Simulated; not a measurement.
## Run report: C₂H₇ClSSi₂, molecular dynamics (part 1 of 3)

C₂H₇ClSSi₂, SMILES C[SiH2][Si]1(Cl)CS1, computed with RKS B3LYP-D4/STO-3G.

It belongs to a series of runs on one base structure; here: dynamics from the last frame of an earlier run. Figures and captions count atoms from 1; the log counts them from 0 in places.

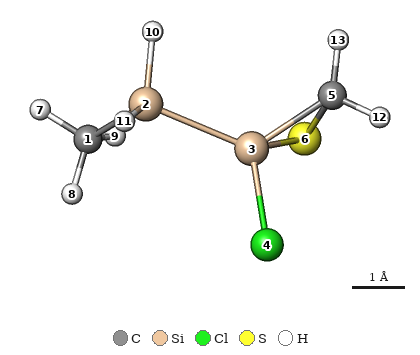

The input geometry (ball-and-stick view, seen at a tilt; atoms are numbered from 1 in the order of the input). Bond lengths as drawn: Cl–Si 2.14 Å, C–H 1.05 to 1.11 Å, C–S 1.92 Å, C–Si 1.85 to 1.87 Å, H–Si 1.41 to 1.47 Å, Si–Si 2.23 Å and S–Si 2.10 Å.

**Input file**
```yaml
crystal:
  periodic: [false, false, false]
  atoms:
    - { symbol: C, position_ang: [-0.675011, -2.126261, 0.550163] }
    - { symbol: Si, position_ang: [0.559889, -1.028423, -0.285719] }
    - { symbol: Si, position_ang: [-0.230185, 1.046663, -0.43019] }
    - { symbol: Cl, position_ang: [-1.418905, 1.43073, -2.162821] }
    - { symbol: C, position_ang: [0.656545, 2.555817, 0.234269] }
    - { symbol: S, position_ang: [-0.847816, 2.043234, 1.308828] }
    - { symbol: H, position_ang: [-0.238542, -3.070749, 0.86589] }
    - { symbol: H, position_ang: [-1.553416, -2.38604, -0.078358] }
    - { symbol: H, position_ang: [-1.00706, -1.612401, 1.400188] }
    - { symbol: H, position_ang: [1.766412, -0.957158, 0.441308] }
    - { symbol: H, position_ang: [0.867974, -1.416303, -1.664692] }
    - { symbol: H, position_ang: [0.490352, 3.491877, -0.28948] }
    - { symbol: H, position_ang: [1.605008, 2.627144, 0.742964] }
basis:
  gaussian: { orbitals: STO-3G }
hamiltonian:
  xc: b3lyp
  dispersion: d4
md:
  timestep: 0.5
  n_steps: 384
  ensemble: nve
  temperature: 300.0
  initial_velocities: maxwell_boltzmann
  seed: 23619
  masses: [{ species: H, mass: 10.0 }]
```

Hardware: 1 thread of AMD EPYC (Zen 4), 24 GiB of memory available, shared host.

Command:
```bash
dft run input.yaml --threads 1 --pin off --max-ram 2048MiB --backend cpu --events-out ev --progress --plain --runs-dir out
```

**The program's output**
```
Engine: dft, x86_64-unknown-linux-gnu
Functional definition: B3LYP
  parameter a0 = 0.2
  parameter ax = 0.72
  parameter ac = 0.81
  exchange = (1 - a0 - ax)*slater_x + ax*b88_x + a0*exact_x
  correlation = (1 - ac)*vwn_rpa_c + ac*lyp_c
700 factors; integrals over basis functions are off by at most 1.1e-5 eV
mean field evaluation 1: about -40835.6592 eV, gradient 2.8e1 eV
mean field evaluation 2: about -40834.3052 eV, gradient 3.5e1 eV
mean field evaluation 4: about -40838.9462 eV, gradient 1.6e0 eV
mean field evaluation 8: about -40838.9051 eV, gradient 2.5e-2 eV
mean field -40838.90508479 eV, -1500.8020802620 hartree, gradient 4.7e-5 eV, S^2 0.000000; 0 other end points of the search recorded, 0 dependent functions left out
the calculation of the forces begins
reference -40838.90532093 eV, -1500.8020889399 hartree; 40, 40 occupied and 13, 13 virtual orbitals, 700 factors
md step     0: t =     0.00 fs  T =   300.0 K  F+E_penalty+E_count = -40839.57838505 eV  E_kin = 0.426558 eV  conserved = -40839.15182706 eV  (22 SCF iters)
these checks for a lower state are left out or cut short: starts, cluster_reference, orbital_swaps, neighbouring_geometries, increment
700 factors; integrals over basis functions are off by at most 1.1e-5 eV
mean field evaluation 16: about -40838.9173 eV, gradient 2.2e-1 eV
mean field -40838.91751340 eV, -1500.8025370049 hartree, gradient 1.2e-5 eV, S^2 0.000000; 0 other end points of the search recorded, 0 dependent functions left out
the calculation of the forces begins
reference -40838.91774953 eV, -1500.8025456826 hartree; 40, 40 occupied and 13, 13 virtual orbitals, 700 factors
md step     1: t =     0.50 fs  T =   308.6 K  F+E_penalty+E_count = -40839.59063198 eV  E_kin = 0.438737 eV  conserved = -40839.15189487 eV  (21 SCF iters)
[... from here on the SCF iterations and repeated set-up lines of each step are left out, up to the last step ...]
md step     2: t =     1.00 fs  T =   317.4 K  F+E_penalty+E_count = -40839.60319712 eV  E_kin = 0.451229 eV  conserved = -40839.15196802 eV  (20 SCF iters)
md step     3: t =     1.50 fs  T =   325.6 K  F+E_penalty+E_count = -40839.61494449 eV  E_kin = 0.462907 eV  conserved = -40839.15203763 eV  (20 SCF iters)
md step     4: t =     2.00 fs  T =   332.5 K  F+E_penalty+E_count = -40839.62479349 eV  E_kin = 0.472698 eV  conserved = -40839.15209560 eV  (20 SCF iters)
md step     5: t =     2.50 fs  T =   337.4 K  F+E_penalty+E_count = -40839.63184559 eV  E_kin = 0.479710 eV  conserved = -40839.15213537 eV  (21 SCF iters)
md step     6: t =     3.00 fs  T =   339.9 K  F+E_penalty+E_count = -40839.63548647 eV  E_kin = 0.483333 eV  conserved = -40839.15215357 eV  (21 SCF iters)
md step     7: t =     3.50 fs  T =   339.9 K  F+E_penalty+E_count = -40839.63544672 eV  E_kin = 0.483299 eV  conserved = -40839.15214767 eV  (20 SCF iters)
md step     8: t =     4.00 fs  T =   337.4 K  F+E_penalty+E_count = -40839.63182462 eV  E_kin = 0.479705 eV  conserved = -40839.15212002 eV  (20 SCF iters)
md step     9: t =     4.50 fs  T =   332.7 K  F+E_penalty+E_count = -40839.62505773 eV  E_kin = 0.472983 eV  conserved = -40839.15207490 eV  (20 SCF iters)
md step    10: t =     5.00 fs  T =   326.2 K  F+E_penalty+E_count = -40839.61585773 eV  E_kin = 0.463839 eV  conserved = -40839.15201829 eV  (20 SCF iters)
md step    11: t =     5.50 fs  T =   318.7 K  F+E_penalty+E_count = -40839.60511599 eV  E_kin = 0.453159 eV  conserved = -40839.15195738 eV  (20 SCF iters)
md step    12: t =     6.00 fs  T =   310.8 K  F+E_penalty+E_count = -40839.59379273 eV  E_kin = 0.441894 eV  conserved = -40839.15189911 eV  (20 SCF iters)
md step    13: t =     6.50 fs  T =   303.1 K  F+E_penalty+E_count = -40839.58280669 eV  E_kin = 0.430957 eV  conserved = -40839.15184990 eV  (20 SCF iters)
md step    14: t =     7.00 fs  T =   296.2 K  F+E_penalty+E_count = -40839.57293783 eV  E_kin = 0.421124 eV  conserved = -40839.15181423 eV  (20 SCF iters)
md step    15: t =     7.50 fs  T =   290.4 K  F+E_penalty+E_count = -40839.56475606 eV  E_kin = 0.412962 eV  conserved = -40839.15179413 eV  (20 SCF iters)
md step    16: t =     8.00 fs  T =   286.1 K  F+E_penalty+E_count = -40839.55858373 eV  E_kin = 0.406794 eV  conserved = -40839.15178997 eV  (20 SCF iters)
md step    17: t =     8.50 fs  T =   283.2 K  F+E_penalty+E_count = -40839.55449015 eV  E_kin = 0.402690 eV  conserved = -40839.15180006 eV  (20 SCF iters)
md step    18: t =     9.00 fs  T =   281.7 K  F+E_penalty+E_count = -40839.55231688 eV  E_kin = 0.400495 eV  conserved = -40839.15182155 eV  (19 SCF iters)
md step    19: t =     9.50 fs  T =   281.2 K  F+E_penalty+E_count = -40839.55172353 eV  E_kin = 0.399873 eV  conserved = -40839.15185040 eV  (20 SCF iters)
md step    20: t =    10.00 fs  T =   281.6 K  F+E_penalty+E_count = -40839.55224652 eV  E_kin = 0.400364 eV  conserved = -40839.15188297 eV  (19 SCF iters)
md step    21: t =    10.50 fs  T =   282.3 K  F+E_penalty+E_count = -40839.55335788 eV  E_kin = 0.401442 eV  conserved = -40839.15191572 eV  (24 SCF iters)
md step    22: t =    11.00 fs  T =   283.1 K  F+E_penalty+E_count = -40839.55451912 eV  E_kin = 0.402573 eV  conserved = -40839.15194612 eV  (20 SCF iters)
md step    23: t =    11.50 fs  T =   283.6 K  F+E_penalty+E_count = -40839.55522327 eV  E_kin = 0.403251 eV  conserved = -40839.15197242 eV  (20 SCF iters)
md step    24: t =    12.00 fs  T =   283.5 K  F+E_penalty+E_count = -40839.55502452 eV  E_kin = 0.403031 eV  conserved = -40839.15199363 eV  (20 SCF iters)
md step    25: t =    12.50 fs  T =   282.4 K  F+E_penalty+E_count = -40839.55355612 eV  E_kin = 0.401547 eV  conserved = -40839.15200937 eV  (20 SCF iters)
md step    26: t =    13.00 fs  T =   280.3 K  F+E_penalty+E_count = -40839.55053910 eV  E_kin = 0.398519 eV  conserved = -40839.15201970 eV  (20 SCF iters)
md step    27: t =    13.50 fs  T =   276.9 K  F+E_penalty+E_count = -40839.54578504 eV  E_kin = 0.393760 eV  conserved = -40839.15202456 eV  (21 SCF iters)
md step    28: t =    14.00 fs  T =   272.3 K  F+E_penalty+E_count = -40839.53919668 eV  E_kin = 0.387173 eV  conserved = -40839.15202392 eV  (20 SCF iters)
md step    29: t =    14.50 fs  T =   266.4 K  F+E_penalty+E_count = -40839.53076786 eV  E_kin = 0.378750 eV  conserved = -40839.15201754 eV  (20 SCF iters)
md step    30: t =    15.00 fs  T =   259.2 K  F+E_penalty+E_count = -40839.52058498 eV  E_kin = 0.368579 eV  conserved = -40839.15200568 eV  (20 SCF iters)
md step    31: t =    15.50 fs  T =   251.0 K  F+E_penalty+E_count = -40839.50882733 eV  E_kin = 0.356839 eV  conserved = -40839.15198801 eV  (21 SCF iters)
md step    32: t =    16.00 fs  T =   241.8 K  F+E_penalty+E_count = -40839.49576993 eV  E_kin = 0.343804 eV  conserved = -40839.15196591 eV  (21 SCF iters)
md step    33: t =    16.50 fs  T =   232.0 K  F+E_penalty+E_count = -40839.48177643 eV  E_kin = 0.329839 eV  conserved = -40839.15193761 eV  (20 SCF iters)
md step    34: t =    17.00 fs  T =   221.8 K  F+E_penalty+E_count = -40839.46729841 eV  E_kin = 0.315393 eV  conserved = -40839.15190500 eV  (20 SCF iters)
md step    35: t =    17.50 fs  T =   211.7 K  F+E_penalty+E_count = -40839.45285628 eV  E_kin = 0.300987 eV  conserved = -40839.15186940 eV  (20 SCF iters)
md step    36: t =    18.00 fs  T =   202.0 K  F+E_penalty+E_count = -40839.43901659 eV  E_kin = 0.287184 eV  conserved = -40839.15183279 eV  (20 SCF iters)
md step    37: t =    18.50 fs  T =   193.1 K  F+E_penalty+E_count = -40839.42635887 eV  E_kin = 0.274561 eV  conserved = -40839.15179778 eV  (20 SCF iters)
md step    38: t =    19.00 fs  T =   185.4 K  F+E_penalty+E_count = -40839.41543432 eV  E_kin = 0.263667 eV  conserved = -40839.15176739 eV  (20 SCF iters)
md step    39: t =    19.50 fs  T =   179.3 K  F+E_penalty+E_count = -40839.40671951 eV  E_kin = 0.254975 eV  conserved = -40839.15174496 eV  (20 SCF iters)
md step    40: t =    20.00 fs  T =   175.0 K  F+E_penalty+E_count = -40839.40056826 eV  E_kin = 0.248835 eV  conserved = -40839.15173282 eV  (20 SCF iters)
md step    41: t =    20.50 fs  T =   172.6 K  F+E_penalty+E_count = -40839.39716958 eV  E_kin = 0.245438 eV  conserved = -40839.15173207 eV  (21 SCF iters)
md step    42: t =    21.00 fs  T =   172.2 K  F+E_penalty+E_count = -40839.39651886 eV  E_kin = 0.244774 eV  conserved = -40839.15174496 eV  (20 SCF iters)
md step    43: t =    21.50 fs  T =   173.5 K  F+E_penalty+E_count = -40839.39839920 eV  E_kin = 0.246628 eV  conserved = -40839.15177126 eV  (20 SCF iters)
md step    44: t =    22.00 fs  T =   176.2 K  F+E_penalty+E_count = -40839.40238756 eV  E_kin = 0.250578 eV  conserved = -40839.15180946 eV  (20 SCF iters)
md step    45: t =    22.50 fs  T =   180.1 K  F+E_penalty+E_count = -40839.40788076 eV  E_kin = 0.256024 eV  conserved = -40839.15185636 eV  (23 SCF iters)
md step    46: t =    23.00 fs  T =   184.4 K  F+E_penalty+E_count = -40839.41414325 eV  E_kin = 0.262236 eV  conserved = -40839.15190755 eV  (19 SCF iters)
md step    47: t =    23.50 fs  T =   188.8 K  F+E_penalty+E_count = -40839.42037254 eV  E_kin = 0.268414 eV  conserved = -40839.15195844 eV  (20 SCF iters)
md step    48: t =    24.00 fs  T =   192.5 K  F+E_penalty+E_count = -40839.42577470 eV  E_kin = 0.273771 eV  conserved = -40839.15200390 eV  (20 SCF iters)
md step    49: t =    24.50 fs  T =   195.2 K  F+E_penalty+E_count = -40839.42964465 eV  E_kin = 0.277606 eV  conserved = -40839.15203890 eV  (21 SCF iters)
md step    50: t =    25.00 fs  T =   196.5 K  F+E_penalty+E_count = -40839.43144272 eV  E_kin = 0.279383 eV  conserved = -40839.15205969 eV  (20 SCF iters)
md step    51: t =    25.50 fs  T =   196.1 K  F+E_penalty+E_count = -40839.43085679 eV  E_kin = 0.278793 eV  conserved = -40839.15206352 eV  (21 SCF iters)
md step    52: t =    26.00 fs  T =   194.0 K  F+E_penalty+E_count = -40839.42784499 eV  E_kin = 0.275796 eV  conserved = -40839.15204911 eV  (21 SCF iters)
md step    53: t =    26.50 fs  T =   190.3 K  F+E_penalty+E_count = -40839.42265240 eV  E_kin = 0.270635 eV  conserved = -40839.15201728 eV  (20 SCF iters)
md step    54: t =    27.00 fs  T =   185.6 K  F+E_penalty+E_count = -40839.41579725 eV  E_kin = 0.263827 eV  conserved = -40839.15197025 eV  (20 SCF iters)
md step    55: t =    27.50 fs  T =   180.1 K  F+E_penalty+E_count = -40839.40803017 eV  E_kin = 0.256117 eV  conserved = -40839.15191343 eV  (21 SCF iters)
md step    56: t =    28.00 fs  T =   174.7 K  F+E_penalty+E_count = -40839.40026182 eV  E_kin = 0.248410 eV  conserved = -40839.15185138 eV  (21 SCF iters)
md step    57: t =    28.50 fs  T =   170.0 K  F+E_penalty+E_count = -40839.39347892 eV  E_kin = 0.241688 eV  conserved = -40839.15179089 eV  (20 SCF iters)
md step    58: t =    29.00 fs  T =   166.6 K  F+E_penalty+E_count = -40839.38864474 eV  E_kin = 0.236907 eV  conserved = -40839.15173752 eV  (20 SCF iters)
md step    59: t =    29.50 fs  T =   165.2 K  F+E_penalty+E_count = -40839.38660671 eV  E_kin = 0.234910 eV  conserved = -40839.15169678 eV  (21 SCF iters)
md step    60: t =    30.00 fs  T =   166.2 K  F+E_penalty+E_count = -40839.38801604 eV  E_kin = 0.236343 eV  conserved = -40839.15167352 eV  (20 SCF iters)
md step    61: t =    30.50 fs  T =   169.9 K  F+E_penalty+E_count = -40839.39326592 eV  E_kin = 0.241599 eV  conserved = -40839.15166713 eV  (20 SCF iters)
md step    62: t =    31.00 fs  T =   176.4 K  F+E_penalty+E_count = -40839.40246919 eV  E_kin = 0.250791 eV  conserved = -40839.15167805 eV  (20 SCF iters)
md step    63: t =    31.50 fs  T =   185.5 K  F+E_penalty+E_count = -40839.41545588 eV  E_kin = 0.263751 eV  conserved = -40839.15170519 eV  (20 SCF iters)
md step    64: t =    32.00 fs  T =   197.0 K  F+E_penalty+E_count = -40839.43179869 eV  E_kin = 0.280053 eV  conserved = -40839.15174520 eV  (20 SCF iters)
md step    65: t =    32.50 fs  T =   210.3 K  F+E_penalty+E_count = -40839.45086032 eV  E_kin = 0.299066 eV  conserved = -40839.15179442 eV  (21 SCF iters)
md step    66: t =    33.00 fs  T =   225.1 K  F+E_penalty+E_count = -40839.47185109 eV  E_kin = 0.320002 eV  conserved = -40839.15184929 eV  (20 SCF iters)
md step    67: t =    33.50 fs  T =   240.5 K  F+E_penalty+E_count = -40839.49388990 eV  E_kin = 0.341984 eV  conserved = -40839.15190600 eV  (20 SCF iters)
md step    68: t =    34.00 fs  T =   256.1 K  F+E_penalty+E_count = -40839.51606481 eV  E_kin = 0.364103 eV  conserved = -40839.15196148 eV  (24 SCF iters)
md step    69: t =    34.50 fs  T =   271.1 K  F+E_penalty+E_count = -40839.53748675 eV  E_kin = 0.385474 eV  conserved = -40839.15201301 eV  (20 SCF iters)
md step    70: t =    35.00 fs  T =   285.0 K  F+E_penalty+E_count = -40839.55733508 eV  E_kin = 0.405278 eV  conserved = -40839.15205715 eV  (20 SCF iters)
md step    71: t =    35.50 fs  T =   297.4 K  F+E_penalty+E_count = -40839.57489883 eV  E_kin = 0.422807 eV  conserved = -40839.15209187 eV  (20 SCF iters)
md step    72: t =    36.00 fs  T =   307.7 K  F+E_penalty+E_count = -40839.58960916 eV  E_kin = 0.437492 eV  conserved = -40839.15211735 eV  (20 SCF iters)
md step    73: t =    36.50 fs  T =   315.7 K  F+E_penalty+E_count = -40839.60105969 eV  E_kin = 0.448928 eV  conserved = -40839.15213164 eV  (21 SCF iters)
md step    74: t =    37.00 fs  T =   321.3 K  F+E_penalty+E_count = -40839.60902733 eV  E_kin = 0.456893 eV  conserved = -40839.15213418 eV  (20 SCF iters)
md step    75: t =    37.50 fs  T =   324.5 K  F+E_penalty+E_count = -40839.61348075 eV  E_kin = 0.461356 eV  conserved = -40839.15212466 eV  (20 SCF iters)
md step    76: t =    38.00 fs  T =   325.3 K  F+E_penalty+E_count = -40839.61458154 eV  E_kin = 0.462478 eV  conserved = -40839.15210397 eV  (21 SCF iters)
md step    77: t =    38.50 fs  T =   323.9 K  F+E_penalty+E_count = -40839.61267330 eV  E_kin = 0.460600 eV  conserved = -40839.15207338 eV  (21 SCF iters)
md step    78: t =    39.00 fs  T =   320.9 K  F+E_penalty+E_count = -40839.60826004 eV  E_kin = 0.456226 eV  conserved = -40839.15203450 eV  (20 SCF iters)
md step    79: t =    39.50 fs  T =   316.5 K  F+E_penalty+E_count = -40839.60197349 eV  E_kin = 0.449983 eV  conserved = -40839.15199024 eV  (21 SCF iters)
md step    80: t =    40.00 fs  T =   311.3 K  F+E_penalty+E_count = -40839.59452727 eV  E_kin = 0.442584 eV  conserved = -40839.15194356 eV  (20 SCF iters)
md step    81: t =    40.50 fs  T =   305.8 K  F+E_penalty+E_count = -40839.58666538 eV  E_kin = 0.434766 eV  conserved = -40839.15189965 eV  (20 SCF iters)
md step    82: t =    41.00 fs  T =   300.5 K  F+E_penalty+E_count = -40839.57909830 eV  E_kin = 0.427237 eV  conserved = -40839.15186135 eV  (20 SCF iters)
md step    83: t =    41.50 fs  T =   295.8 K  F+E_penalty+E_count = -40839.57244543 eV  E_kin = 0.420614 eV  conserved = -40839.15183169 eV  (20 SCF iters)
md step    84: t =    42.00 fs  T =   292.1 K  F+E_penalty+E_count = -40839.56718026 eV  E_kin = 0.415366 eV  conserved = -40839.15181423 eV  (20 SCF iters)
md step    85: t =    42.50 fs  T =   289.6 K  F+E_penalty+E_count = -40839.56358377 eV  E_kin = 0.411773 eV  conserved = -40839.15181102 eV  (21 SCF iters)
md step    86: t =    43.00 fs  T =   288.3 K  F+E_penalty+E_count = -40839.56171608 eV  E_kin = 0.409893 eV  conserved = -40839.15182264 eV  (20 SCF iters)
md step    87: t =    43.50 fs  T =   288.0 K  F+E_penalty+E_count = -40839.56140711 eV  E_kin = 0.409560 eV  conserved = -40839.15184746 eV  (21 SCF iters)
md step    88: t =    44.00 fs  T =   288.6 K  F+E_penalty+E_count = -40839.56227241 eV  E_kin = 0.410388 eV  conserved = -40839.15188407 eV  (20 SCF iters)
md step    89: t =    44.50 fs  T =   289.6 K  F+E_penalty+E_count = -40839.56374582 eV  E_kin = 0.411817 eV  conserved = -40839.15192890 eV  (20 SCF iters)
md step    90: t =    45.00 fs  T =   290.6 K  F+E_penalty+E_count = -40839.56513485 eV  E_kin = 0.413157 eV  conserved = -40839.15197758 eV  (21 SCF iters)
md step    91: t =    45.50 fs  T =   290.9 K  F+E_penalty+E_count = -40839.56568957 eV  E_kin = 0.413664 eV  conserved = -40839.15202528 eV  (21 SCF iters)
md step    92: t =    46.00 fs  T =   290.2 K  F+E_penalty+E_count = -40839.56467996 eV  E_kin = 0.412613 eV  conserved = -40839.15206702 eV  (23 SCF iters)
md step    93: t =    46.50 fs  T =   287.9 K  F+E_penalty+E_count = -40839.56147520 eV  E_kin = 0.409377 eV  conserved = -40839.15209798 eV  (20 SCF iters)
md step    94: t =    47.00 fs  T =   283.8 K  F+E_penalty+E_count = -40839.55561838 eV  E_kin = 0.403503 eV  conserved = -40839.15211493 eV  (20 SCF iters)
md step    95: t =    47.50 fs  T =   277.6 K  F+E_penalty+E_count = -40839.54688449 eV  E_kin = 0.394771 eV  conserved = -40839.15211351 eV  (20 SCF iters)
md step    96: t =    48.00 fs  T =   269.5 K  F+E_penalty+E_count = -40839.53532724 eV  E_kin = 0.383233 eV  conserved = -40839.15209400 eV  (21 SCF iters)
md step    97: t =    48.50 fs  T =   259.7 K  F+E_penalty+E_count = -40839.52129036 eV  E_kin = 0.369233 eV  conserved = -40839.15205699 eV  (20 SCF iters)
md step    98: t =    49.00 fs  T =   248.5 K  F+E_penalty+E_count = -40839.50539505 eV  E_kin = 0.353390 eV  conserved = -40839.15200493 eV  (20 SCF iters)
md step    99: t =    49.50 fs  T =   236.7 K  F+E_penalty+E_count = -40839.48849533 eV  E_kin = 0.336553 eV  conserved = -40839.15194263 eV  (20 SCF iters)
md step   100: t =    50.00 fs  T =   224.9 K  F+E_penalty+E_count = -40839.47160305 eV  E_kin = 0.319727 eV  conserved = -40839.15187634 eV  (20 SCF iters)
md step   101: t =    50.50 fs  T =   213.8 K  F+E_penalty+E_count = -40839.45579040 eV  E_kin = 0.303977 eV  conserved = -40839.15181301 eV  (20 SCF iters)
md step   102: t =    51.00 fs  T =   204.2 K  F+E_penalty+E_count = -40839.44208038 eV  E_kin = 0.290321 eV  conserved = -40839.15175945 eV  (21 SCF iters)
md step   103: t =    51.50 fs  T =   196.7 K  F+E_penalty+E_count = -40839.43133813 eV  E_kin = 0.279617 eV  conserved = -40839.15172132 eV  (20 SCF iters)
md step   104: t =    52.00 fs  T =   191.6 K  F+E_penalty+E_count = -40839.42417851 eV  E_kin = 0.272475 eV  conserved = -40839.15170310 eV  (21 SCF iters)
md step   105: t =    52.50 fs  T =   189.3 K  F+E_penalty+E_count = -40839.42089932 eV  E_kin = 0.269193 eV  conserved = -40839.15170659 eV  (20 SCF iters)
md step   106: t =    53.00 fs  T =   189.7 K  F+E_penalty+E_count = -40839.42145153 eV  E_kin = 0.269720 eV  conserved = -40839.15173133 eV  (20 SCF iters)
md step   107: t =    53.50 fs  T =   192.5 K  F+E_penalty+E_count = -40839.42544604 eV  E_kin = 0.273672 eV  conserved = -40839.15177444 eV  (20 SCF iters)
md step   108: t =    54.00 fs  T =   197.2 K  F+E_penalty+E_count = -40839.43219600 eV  E_kin = 0.280364 eV  conserved = -40839.15183223 eV  (20 SCF iters)
md step   109: t =    54.50 fs  T =   203.2 K  F+E_penalty+E_count = -40839.44078257 eV  E_kin = 0.288883 eV  conserved = -40839.15189910 eV  (20 SCF iters)
md step   110: t =    55.00 fs  T =   209.7 K  F+E_penalty+E_count = -40839.45014013 eV  E_kin = 0.298171 eV  conserved = -40839.15196876 eV  (21 SCF iters)
md step   111: t =    55.50 fs  T =   216.0 K  F+E_penalty+E_count = -40839.45914952 eV  E_kin = 0.307114 eV  conserved = -40839.15203579 eV  (21 SCF iters)
```

Cost: the B3LYP-D4/STO-3G dynamics run behind this (13 atoms in its input) took 16 min of wall time on one thread of AMD EPYC 9B14 (Zen 4). The machine was shared, and the program was a development build.
